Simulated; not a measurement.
A series of calculations on BHClF₂

## 1. Relaxation

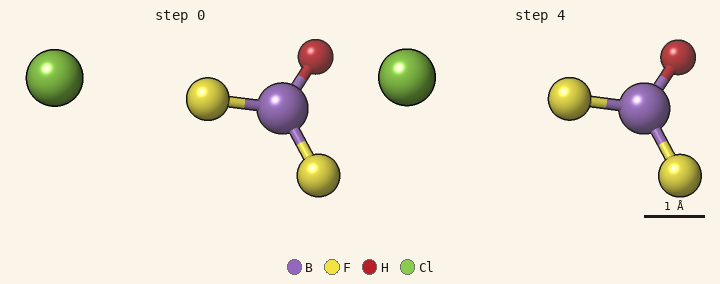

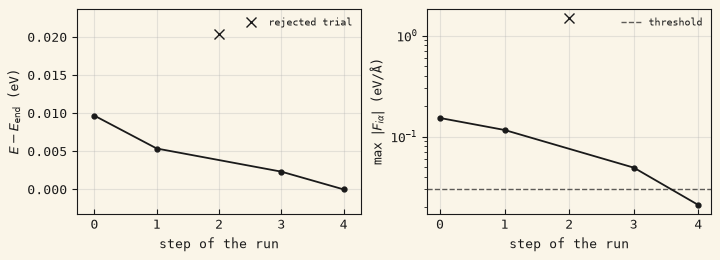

First and last geometry of a relaxation of BHClF$_{2}$ (multiplicity 2), with the history of the run. The picture is a ball-and-stick view, seen at a tilt.

The run was meant to prepare an end point of a later path (reaction) calculation, from a guessed geometry; whether the relaxed structure still is that end point isn't judged here.

Level of theory: UKS PBE0-D4/def2-SVP. Set-up: collinear spin; force threshold 0.03 eV/Å; at most 50 steps.

**Read the history and describe the run.**

It converged. Over 3 accepted moves (4 points after the start) the energy falls by 0.010 eV. The largest force component goes from 0.15 to 0.021 eV/Å. The line search rejected the trial step at point 2 of the run, counted from 0. The largest move after the best rigid fit is that of the Cl atom, 0.14 Å. Largest moves by element: Cl 0.14 Å, H 0.04 Å, F 0.03 Å, B 0.03 Å. The run took 21 s on 1 thread of Intel(R) Xeon(R) 6975P-C (Granite Rapids) (shared host), peak memory 0.17 GiB.

Limits of the set-up: the start holds two separate molecules, 2.7 Å apart at their closest, whose relative position is a soft coordinate.

## 2. Relaxation

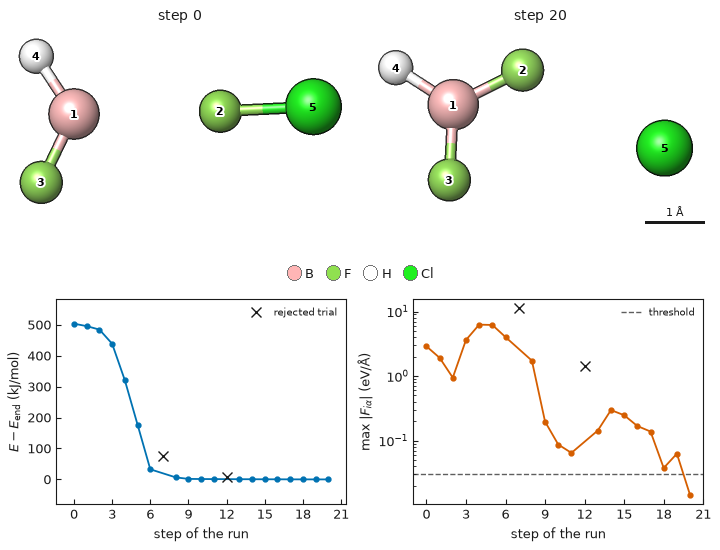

First and last geometry of a relaxation of BHClF$_{2}$ (multiplicity 2), with the history of the run. The picture is a ball-and-stick view, seen at a tilt.

The run was meant to prepare an end point of a later path (reaction) calculation, from a guessed geometry; whether the relaxed structure still is that end point isn't judged here.

All numbers below come from UKS PBE0-D4/def2-SVP.

Input
```yaml
crystal:
  periodic: [false, false, false]
  atoms:
    - { symbol: B, position_ang: [-0.020654, 0.0, -0.348252] }
    - { symbol: F, position_ang: [0.026712, 0.0, 2.171061] }
    - { symbol: F, position_ang: [1.148302, 0.0, -0.913328] }
    - { symbol: H, position_ang: [-1.051472, 0.0, -0.99532] }
    - { symbol: Cl, position_ang: [0.009712, 0.0, 3.770839] }
magnetization:
  spin_polarized: true
  initial_magnetization: 1
basis:
  gaussian: { orbitals: def2-SVP }
hamiltonian:
  xc: pbe0
  dispersion: d4
relax:
  f_tol: 0.03
  max_steps: 50
```

Launched with:
```bash
dft run input.yaml --threads 1 --pin off --max-ram 2048MiB --backend cpu --events-out ev --progress --plain --runs-dir out
```

> Did the run converge, and what did it change?

It converged. After 18 accepted moves (20 points after the start) the energy has fallen by 503.8 kJ/mol. The largest force component goes from 2.9 to 0.014 eV/Å. The line search rejected the trial steps at points 7, 12 of the run, counted from 0. The largest move after the best rigid fit is that of F2, 1.25 Å. By element the largest moves are F 1.25 Å, Cl 0.73 Å, B 0.36 Å, H 0.20 Å. Near-neighbour distances that change, for instance: F2–Cl5 1.600 → 2.841 Å, B1–F2 2.520 → 1.317 Å, B1–H4 1.217 → 1.202 Å, B1–F3 1.298 → 1.310 Å. New bonds form, among them: B1–F2 (2.52 → 1.32 Å). Bonds break, among them: F2–Cl5 (1.60 → 2.84 Å). Cost: 62 s on 1 thread of Intel(R) Xeon(R) 6975P-C (Granite Rapids) (shared host), peak memory 0.18 GiB.

| step | E − E(0), kJ/mol | largest force component, eV/Å | note |
| --- | --- | --- | --- |
| 0 | 0.00 | 2.8917 |  |
| 1 | -8.01 | 1.9198 |  |
| 2 | -19.13 | 0.9454 |  |
| 3 | -64.90 | 3.6187 |  |
| 4 | -183.18 | 6.2605 |  |
| 5 | -326.84 | 6.1910 |  |
| 6 | -471.07 | 4.0202 |  |
| 7 | -429.28 | 11.2975 | rejected |
| 8 | -497.21 | 1.7349 |  |
| 9 | -502.12 | 0.1967 |  |
| 10 | -502.51 | 0.0870 |  |
| 11 | -502.76 | 0.0645 |  |
| 12 | -494.92 | 1.4564 | rejected |
| 13 | -503.10 | 0.1433 |  |
| 14 | -503.21 | 0.2973 |  |
| 15 | -503.36 | 0.2473 |  |
| 16 | -503.42 | 0.1683 |  |
| 17 | -503.60 | 0.1383 |  |
| 18 | -503.67 | 0.0377 |  |
| 19 | -503.74 | 0.0627 |  |
| 20 | -503.77 | 0.0144 |  |

Limits of the set-up: the start holds two separate molecules, 2.5 Å apart at their closest, whose relative position is a soft coordinate.

## 3. Path

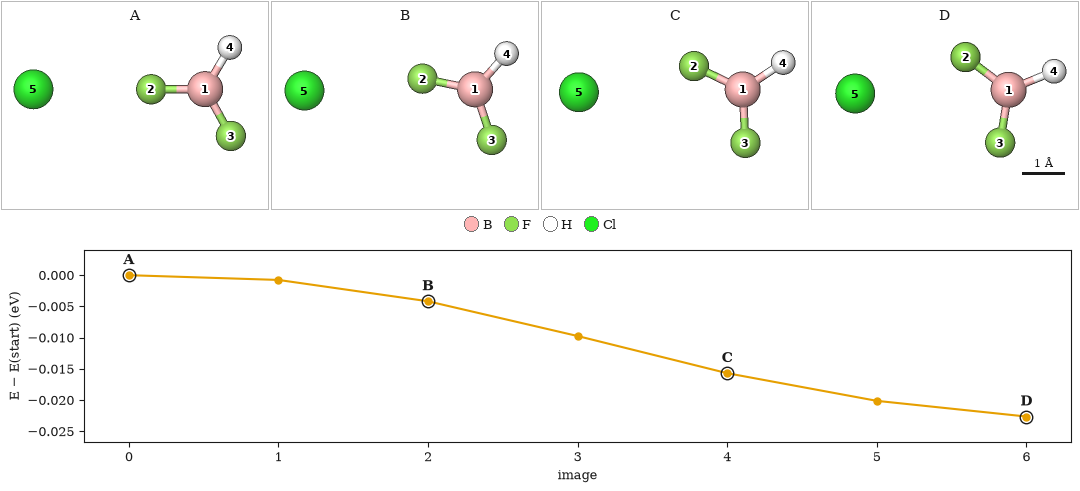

A nudged-elastic-band calculation for BHClF2 (multiplicity 2), made up at the start of BHF2 and Cl. Images are numbered from 0 (start) to 6 (end). Frames A to D are images 0, 2, 4, 6. The picture is a ball-and-stick view, seen at a tilt.

All numbers below come from UKS PBE0-D4/def2-SVP.

Input
```yaml
crystal:
  periodic: [false, false, false]
  atoms:
    - { symbol: B, position_ang: [-0.00738, 0.0, -0.118294] }
    - { symbol: F, position_ang: [0.000804, 0.0, 1.198069] }
    - { symbol: F, position_ang: [1.149124, 0.0, -0.735568] }
    - { symbol: H, position_ang: [-1.04188, 0.0, -0.72944] }
    - { symbol: Cl, position_ang: [0.011932, 0.0, 4.070233] }
magnetization:
  spin_polarized: true
  initial_magnetization: 1
basis:
  gaussian: { orbitals: def2-SVP }
hamiltonian:
  xc: pbe0
  dispersion: d4
neb:
  order_check: false
  images: 5
  f_tol: 0.05
  max_iterations: 60
  final_atoms:
    - { symbol: B, position_ang: [-0.12906872, -1.89e-06, -0.02678038] }
    - { symbol: F, position_ang: [-0.74986805, -3.301e-05, 1.13516313] }
    - { symbol: F, position_ang: [1.1806415, 1.01e-05, -0.0236482] }
    - { symbol: H, position_ang: [-0.75724446, 1.129e-05, -1.05170163] }
    - { symbol: Cl, position_ang: [0.56813973, 1.351e-05, 3.65196709] }
  initial_path:
    images:
      - { positions_ang: [[-0.00738, 0.0, -0.118294], [0.000804, 0.0, 1.198069], [1.149124, 0.0, -0.735568], [-1.04188, 0.0, -0.72944], [0.011932, 0.0, 4.070233]] }
      - { positions_ang: [[-0.00480024, 0.0, -0.0788663], [0.00040065, 0.0, 1.32204231], [1.14734296, 0.0, -0.71019653], [-1.03787019, 0.0, -0.68479772], [0.00752683, 0.0, 3.83681824]] }
      - { positions_ang: [[-0.00222049, 0.0, -0.03943859], [-2.71e-06, 0.0, 1.44601562], [1.14556191, 0.0, -0.68482505], [-1.03386037, 0.0, -0.64015544], [0.00312165, 0.0, 3.60340347]] }
      - { positions_ang: [[0.00035927, 0.0, -1.089e-05], [-0.00040606, 0.0, 1.56998892], [1.14378087, 0.0, -0.65945358], [-1.02985056, 0.0, -0.59551316], [-0.00128352, 0.0, 3.36998871]] }
      - { positions_ang: [[-0.04278339, -6.3e-07, -0.00893405], [-0.25022673, -1.1e-05, 1.42504699], [1.15606775, 3.37e-06, -0.44751845], [-0.93898186, 3.76e-06, -0.74757599], [0.18852423, 4.5e-06, 3.4639815]] }
      - { positions_ang: [[-0.08592606, -1.26e-06, -0.01785722], [-0.50004739, -2.201e-05, 1.28010506], [1.16835462, 6.74e-06, -0.23558333], [-0.84811316, 7.52e-06, -0.89963881], [0.37833198, 9.01e-06, 3.55797429]] }
      - { positions_ang: [[-0.12906872, -1.89e-06, -0.02678038], [-0.74986805, -3.301e-05, 1.13516313], [1.1806415, 1.01e-05, -0.0236482], [-0.75724446, 1.129e-05, -1.05170163], [0.56813973, 1.351e-05, 3.65196709]] }
```

Command:
```bash
dft run input.yaml --threads 1 --pin off --max-ram 2048MiB --backend cpu --events-out ev --progress --plain --runs-dir out
```

Q: Read off the barrier and say what moves.

A: No barrier shows: the energy is highest at the start, and the end lies 0.023 eV below the start. No bond forms or breaks between the ends. The band converged in 18 iterations. The largest component of the band force went from 11 to 0.044 eV/Å.

Limits of the set-up: the start holds two separate molecules, 2.9 Å apart at their closest, whose relative position is a soft coordinate.

Cost: 4.5 min on 1 thread of Intel(R) Xeon(R) 6975P-C (Granite Rapids), with other jobs on the host, peak memory 0.18 GiB.
